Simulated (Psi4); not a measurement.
Run report: CF3GeN, single-point calculation

The run: single-point calculation of CF3GeN, SMILES N#[C][Ge]([F])([F])[F]. Method and program: MP2/def2-QZVPP, RHF (Psi4 1.11).

The geometry was optimised with PBE0/def2-TZVP.

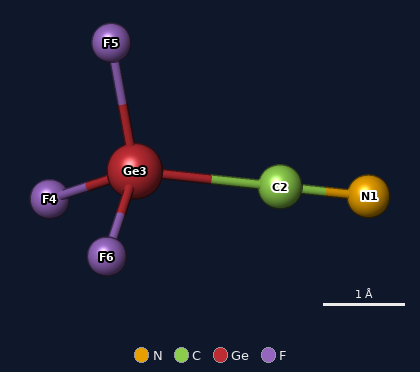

Figure 1. The structure (ball-and-stick view, seen at a tilt; atoms are numbered from 1 in the order of the input). Sticks mark near contacts. Bond lengths as drawn: C–Ge 1.89 Å, C–N 1.15 Å and F–Ge 1.69 to 1.70 Å.

**Key numbers**

```tsv
quantity	value
outcome	converged
total energy	−2468.022685 hartree
SCF energy	−2466.349249 hartree
MP2 energy	−2468.022685 hartree
correlation energy	−1.673437 hartree
basis functions	374
HOMO of the SCF reference	−14.49 eV
LUMO of the SCF reference	1.93 eV
hardware	2 threads of AMD EPYC (Zen 3), 176 GiB of memory available, shared host
wall time	26 s (CPU time 53 s)
peak memory	1.5 GiB
```

**Input (job.in)**
```
memory 4400 mb

molecule molecule1 {
  0 1
  N      2.193230    -0.790817     1.013243
  C      1.197056    -0.444473     0.555979
  Ge    -0.441683     0.125306    -0.196215
  F     -1.476354    -1.196103    -0.433745
  F     -0.176315     0.874033    -1.693655
  F     -1.211792     1.231845     0.830968
  units angstrom
  symmetry c1
}

set {
  basis def2-QZVPP
  reference rhf
  scf_type df
  num_frozen_docc 14
}

e_tot, wfn = energy("mp2", return_wfn=True)
```

Run as:
```bash
psi4 job.in job.out -n 2
```

**Output**
```
Psi4 1.11 release

   => Loading Basis Set <=

    Name: DEF2-QZVPP
    Role: ORBITAL
    Keyword: BASIS

         ---------------------------------------------------------
                                   SCF
                              RHF Reference
                        2 Threads,   4196 MiB Core
         ---------------------------------------------------------

  ==> Geometry <==

    Molecular point group: c1
    Full point group: C1

    Geometry (in Angstrom), charge = 0, multiplicity = 1:

       Center              X                  Y                   Z               Mass
    ------------   -----------------  -----------------  -----------------  -----------------
         N            2.460840391628    -0.855432913679     1.129699664100    14.003074004430
         C            1.464666391628    -0.509088913679     0.672435664100    12.000000000000
         GE          -0.174072608372     0.060690086321    -0.079758335900    73.921177761000
         F           -1.208743608372    -1.260718913679    -0.317288335900    18.998403162730
         F            0.091295391628     0.809417086321    -1.577198335900    18.998403162730
         F           -0.944181608372     1.167229086321     0.947424664100    18.998403162730

  Running in c1 symmetry.

  Rotational constants: A =      0.11726  B =      0.06538  C =      0.06535 [cm^-1]
  Rotational constants: A =   3515.36390  B =   1960.07471  C =   1959.07709 [MHz]
  Nuclear repulsion =  482.844878279450711

  Charge       = 0
  Multiplicity = 1
  Electrons    = 72
  Nalpha       = 36
  Nbeta        = 36

  ==> Algorithm <==

  SCF Algorithm Type is DF.
  DIIS enabled.
  MOM disabled.
  Fractional occupation disabled.
  Guess Type is SAD.
  Energy threshold   = 1.00e-08
  Density threshold  = 1.00e-08
  Integral threshold = 1.00e-12

  ==> Primary Basis <==

  Basis Set: DEF2-QZVPP
    Blend: DEF2-QZVPP
    Number of shells: 112
    Number of basis functions: 374
    Number of Cartesian functions: 471
    Spherical Harmonics?: true
    Max angular momentum: 4

   => Loading Basis Set <=

    Name: (DEF2-QZVPP AUX)
    Role: JKFIT
    Keyword: DF_BASIS_SCF

  ==> Integral Setup <==

  DFHelper Memory: AOs need 0.633 GiB; user supplied 3.073 GiB.
  SCF_SUBTYPE=INCORE selected. In-core MEM_DF algorithm will be used.
  Using in-core AOs.

  ==> MemDFJK: Density-Fitted J/K Matrices <==

    J tasked:                   Yes
    K tasked:                   Yes
    wK tasked:                   No
    Memory [MiB]:              3147
    Algorithm:                 Core
    Schwarz Cutoff:           1E-12
    Mask sparsity (%):      12.2780
    Fitting Condition:        1E-10

   => Auxiliary Basis Set <=

  Basis Set: (DEF2-QZVPP AUX)
    Blend: DEF2-UNIVERSAL-JKFIT
    Number of shells: 185
    Number of basis functions: 649
    Number of Cartesian functions: 832
    Spherical Harmonics?: true
    Max angular momentum: 5

  Minimum eigenvalue in the overlap matrix is 9.5333047642E-05.
  Reciprocal condition number of the overlap matrix is 1.4089350728E-05.
    Using symmetric orthogonalization.

  ==> Pre-Iterations <==

  SCF Guess: Superposition of Atomic Densities via on-the-fly atomic UHF (no occupation information).

   -------------------------
    Irrep   Nso     Nmo
   -------------------------
     A        374     374
   -------------------------
    Total     374     374
   -------------------------

  ==> Iterations <==

                           Total Energy        Delta E     RMS |[F,P]|

   @DF-RHF iter SAD: -2461.25117799879581   -2.46125e+03   0.00000e+00
   @DF-RHF iter   1: -2465.26779580472248   -4.01662e+00   7.92658e-03 DIIS/ADIIS
   @DF-RHF iter   2: -2465.68853943532440   -4.20744e-01   6.79543e-03 DIIS/ADIIS
   @DF-RHF iter   3: -2466.34587009435154   -6.57331e-01   2.15106e-04 DIIS/ADIIS
   @DF-RHF iter   4: -2466.34876557404687   -2.89548e-03   9.18601e-05 DIIS
   @DF-RHF iter   5: -2466.34916519258513   -3.99619e-04   2.71852e-05 DIIS
   @DF-RHF iter   6: -2466.34923919464700   -7.40021e-05   1.06792e-05 DIIS
   @DF-RHF iter   7: -2466.34924731094134   -8.11629e-06   3.88408e-06 DIIS
   @DF-RHF iter   8: -2466.34924860387537   -1.29293e-06   9.48841e-07 DIIS
   @DF-RHF iter   9: -2466.34924866056963   -5.66943e-08   1.43290e-07 DIIS
   @DF-RHF iter  10: -2466.34924866285382   -2.28420e-09   3.40890e-08 DIIS
   @DF-RHF iter  11: -2466.34924866300389   -1.50067e-10   6.82023e-09 DIIS
  Energy and wave function converged.

  ==> Post-Iterations <==

    Orbital Energies [Eh]
    ---------------------

    Doubly Occupied:

       1A   -405.385365     2A    -52.283270     3A    -46.372137
       4A    -46.372124     5A    -46.372118     6A    -26.334884
       7A    -26.334775     8A    -26.334737     9A    -15.639985
      10A    -11.312478    11A     -7.333668    12A     -5.311215
      13A     -5.310978    14A     -5.310967    15A     -1.807402
      16A     -1.807379    17A     -1.795198    18A     -1.785761
      19A     -1.785746    20A     -1.633958    21A     -1.598627
      22A     -1.598498    23A     -1.273397    24A     -0.876583
      25A     -0.766520    26A     -0.745163    27A     -0.745071
      28A     -0.700506    29A     -0.700430    30A     -0.684986
      31A     -0.683260    32A     -0.683189    33A     -0.679978
      34A     -0.603870    35A     -0.532672    36A     -0.532670

    Virtual:

      37A      0.070892    38A      0.071010    39A      0.096289
      40A      0.111583    41A      0.177018    42A      0.180464
      43A      0.180532    44A      0.233804    45A      0.233847
      46A      0.243097    47A      0.304820    48A      0.322867
      49A      0.323045    50A      0.359006    51A      0.360374
      52A      0.360541    53A      0.400773    54A      0.424338
      55A      0.424352    56A      0.443865    57A      0.482291
      58A      0.482332    59A      0.508292    60A      0.524468
      61A      0.524702    62A      0.534658    63A      0.569857
      64A      0.569989    65A      0.626448    66A      0.626486
      67A      0.631970    68A      0.702304    69A      0.702344
      70A      0.707596    71A      0.870635    72A      0.872960
      73A      0.872976    74A      0.895820    75A      0.918700
      76A      0.943800    77A      0.943948    78A      0.957972
      79A      0.981279    80A      0.981441    81A      1.019370
      82A      1.019570    83A      1.061547    84A      1.084243
      85A      1.101800    86A      1.101921    87A      1.127390
      88A      1.127464    89A      1.196746    90A      1.268508
      91A      1.268721    92A      1.287778    93A      1.287862
      94A      1.322942    95A      1.399561    96A      1.399617
      97A      1.415276    98A      1.487663    99A      1.488197
     100A      1.578039   101A      1.616170   102A      1.640540
     103A      1.672711   104A      1.672897   105A      1.717521
     106A      1.717587   107A      1.763680   108A      1.798373
     109A      1.827306   110A      1.827516   111A      1.875820
     112A      1.885402   113A      1.885825   114A      1.919799
     115A      1.935061   116A      1.972565   117A      1.972747
     118A      1.976235   119A      1.990942   120A      1.990993
     121A      2.032874   122A      2.033061   123A      2.035758
     124A      2.049193   125A      2.049342   126A      2.090255
     127A      2.154813   128A      2.168271   129A      2.168428
     130A      2.217012   131A      2.217299   132A      2.289535
     133A      2.302079   134A      2.328452   135A      2.338328
     136A      2.338980   137A      2.413105   138A      2.413638
     139A      2.450426   140A      2.506696   141A      2.506870
     142A      2.624550   143A      2.713839   144A      2.713874
     145A      2.774149   146A      2.774646   147A      2.805287
     148A      2.815678   149A      2.844462   150A      2.844649
     151A      2.869521   152A      2.995272   153A      2.995642
     154A      3.021629   155A      3.081441   156A      3.125981
     157A      3.126310   158A      3.172131   159A      3.212679
     160A      3.212720   161A      3.321588   162A      3.536108
     163A      3.536140   164A      3.552932   165A      3.598414
     166A      3.598514   167A      3.622703   168A      3.622756
     169A      3.626520   170A      3.847618   171A      3.847718
     172A      4.064177   173A      4.094160   174A      4.094290
     175A      4.221087   176A      4.221121   177A      4.318043
     178A      4.401570   179A      4.418040   180A      4.418301
     181A      4.487935   182A      4.521221   183A      4.521296
     184A      4.554328   185A      4.554478   186A      4.585701
     187A      4.630457   188A      4.679465   189A      4.693513
     190A      4.694179   191A      4.835768   192A      4.836757
     193A      4.868946   194A      5.002870   195A      5.014790
     196A      5.015491   197A      5.066516   198A      5.066736
     199A      5.093575   200A      5.105482   201A      5.105627
     202A      5.129161   203A      5.144725   204A      5.145212
     205A      5.236707   206A      5.276436   207A      5.336523
     208A      5.336643   209A      5.468664   210A      5.559403
     211A      5.584497   212A      5.585208   213A      5.595868
     214A      5.595947   215A      5.624177   216A      5.805185
     217A      5.850772   218A      5.850815   219A      5.885048
     220A      5.885077   221A      5.983527   222A      5.994242
     223A      5.994924   224A      6.028132   225A      6.030671
     226A      6.030745   227A      6.149330   228A      6.149501
     229A      6.267685   230A      6.284072   231A      6.308396
     232A      6.308414   233A      6.414798   234A      6.414973
     235A      6.505210   236A      6.505308   237A      6.507837
     238A      6.622167   239A      6.818765   240A      6.910377
     241A      6.910739   242A      6.942292   243A      6.943150
     244A      6.994933   245A      7.221182   246A      7.221478
     247A      7.221480   248A      7.250145   249A      7.250473
     250A      7.434616   251A      7.552122   252A      7.552332
     253A      7.686252   254A      7.692081   255A      7.709610
     256A      7.765111   257A      7.765416   258A      7.886107
     259A      7.964832   260A      8.086194   261A      8.086415
     262A      8.492841   263A      8.755175   264A      8.755185
     265A      8.772667   266A      8.894070   267A      8.897443
     268A      8.952957   269A      8.953037   270A      9.243587
     271A      9.243616   272A      9.295711   273A      9.411937
     274A      9.412735   275A      9.560081   276A      9.828879
     277A      9.828921   278A     10.078338   279A     10.078360
     280A     10.168383   281A     11.352656   282A     11.751916
     283A     11.751940   284A     11.942785   285A     11.943939
     286A     11.943976   287A     11.949013   288A     11.949052
     289A     11.958441   290A     11.965635   291A     11.965869
     292A     11.965885   293A     11.966052   294A     11.966149
     295A     11.966169   296A     11.970375   297A     11.971233
     298A     11.971394   299A     11.972432   300A     11.977699
     301A     11.977748   302A     12.011188   303A     12.029280
     304A     12.029343   305A     12.084866   306A     12.084891
     307A     12.104698   308A     12.104719   309A     12.122704
     310A     12.230537   311A     13.275473   312A     15.234289
     313A     15.246818   314A     15.246844   315A     15.258708
     316A     15.258721   317A     15.279253   318A     15.299933
     319A     15.340079   320A     15.340447   321A     15.341458
     322A     15.407361   323A     15.407985   324A     15.481415
     325A     15.506263   326A     15.506422   327A     15.557784
     328A     15.558308   329A     15.560790   330A     15.668544
     331A     15.668601   332A     15.748777   333A     16.039397
     334A     16.039967   335A     16.181229   336A     16.529318
     337A     16.595584   338A     16.595754   339A     16.620951
     340A     16.621288   341A     16.640132   342A     16.905562
     343A     16.912552   344A     16.913073   345A     16.940279
     346A     16.941260   347A     16.941782   348A     17.134316
     349A     17.134463   350A     17.156269   351A     20.360431
     352A     25.559398   353A     25.585333   354A     25.585579
     355A     25.647483   356A     25.649919   357A     25.650028
     358A     26.032130   359A     29.283486   360A     38.728559
     361A     55.401592   362A     55.402011   363A     55.422657
     364A     64.708369   365A    149.875560   366A    199.804610
     367A    204.657725   368A    205.473015   369A    205.477647
     370A    213.906601   371A    288.609420   372A    288.609921
     373A    288.648163   374A   1272.599715

    Final Occupation by Irrep:
              A
    DOCC [    36 ]
    NA   [    36 ]
    NB   [    36 ]

  @DF-RHF Final Energy: -2466.34924866300389

   => Energetics <=

    Nuclear Repulsion Energy =            482.8448782794507110
    One-Electron Energy =               -4398.3291284070473921
    Two-Electron Energy =                1449.1350014645925057
    Total Energy =                      -2466.3492486630038911

Computation Completed

Properties will be evaluated at   0.000000,   0.000000,   0.000000 [a0]

Properties computed using the SCF density matrix

 Multipole Moments:

 ------------------------------------------------------------------------------------
     Multipole            Electronic (a.u.)      Nuclear  (a.u.)        Total (a.u.)
 ------------------------------------------------------------------------------------

 L = 1.  Multiply by 2.5417464519 to convert [e a0] to [Debye]
 Dipole X            :         -3.8339573            3.5694833           -0.2644740
 Dipole Y            :          1.3351757           -1.2418067            0.0933691
 Dipole Z            :         -1.7579729            1.6378007           -0.1201722
 Magnitude           :                                                    0.3051322

 ------------------------------------------------------------------------------------

	total time  =         14 seconds =       0.23 minutes

  //>>>>>>>>>>>>>>>>>>>>>>>>>>>>>>>>>>>//
  //               DFMP2               //
  //<<<<<<<<<<<<<<<<<<<<<<<<<<<<<<<<<<<//

   => Loading Basis Set <=

    Name: (DEF2-QZVPP AUX)
    Role: RIFIT
    Keyword: DF_BASIS_MP2

	 --------------------------------------------------------
	                          DF-MP2
	      2nd-Order Density-Fitted Moller-Plesset Theory
	              RMP2 Wavefunction,   2 Threads

	 --------------------------------------------------------

   => Auxiliary Basis Set <=

  Basis Set: (DEF2-QZVPP AUX)
    Blend: DEF2-QZVPP-RI
    Number of shells: 223
    Number of basis functions: 1003
    Number of Cartesian functions: 1398
    Spherical Harmonics?: true
    Max angular momentum: 6

	 --------------------------------------------------------
	                 NBF =   374, NAUX =  1003
	 --------------------------------------------------------
	   CLASS    FOCC     OCC    AOCC    AVIR     VIR    FVIR
	   PAIRS      14      36      22     338     338       0
	 --------------------------------------------------------

	-----------------------------------------------------------
	 ==================> DF-MP2 Energies <====================
	-----------------------------------------------------------
	 Reference Energy          =   -2466.3492486630038911 [Eh]
	 Singles Energy            =      -0.0000000000000000 [Eh]
	 Same-Spin Energy          =      -0.4748124221151775 [Eh]
	 Opposite-Spin Energy      =      -1.1986243990438126 [Eh]
	 Correlation Energy        =      -1.6734368211589901 [Eh]
	 Total Energy              =   -2468.0226854841630484 [Eh]
	-----------------------------------------------------------
	 ================> DF-SCS-MP2 Energies <==================
	-----------------------------------------------------------
	 SCS Same-Spin Scale       =       0.3333333333333333 [-]
	 SCS Opposite-Spin Scale   =       1.2000000000000000 [-]
	 SCS Same-Spin Energy      =      -0.1582708073717258 [Eh]
	 SCS Opposite-Spin Energy  =      -1.4383492788525751 [Eh]
	 SCS Correlation Energy    =      -1.5966200862243010 [Eh]
	 SCS Total Energy          =   -2467.9458687492283389 [Eh]
	-----------------------------------------------------------

	total time  =         10 seconds =       0.17 minutes

    Psi4 run time: 0:00:23.98
```

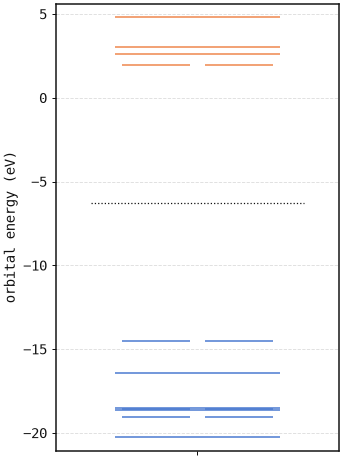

Figure 2. Orbital energies near the frontier (SCF reference); the dotted line parts filled from empty levels, and levels within 0.02 eV of each other stand side by side. Highest filled −14.49 eV, lowest empty 1.93 eV, 16.42 eV apart.
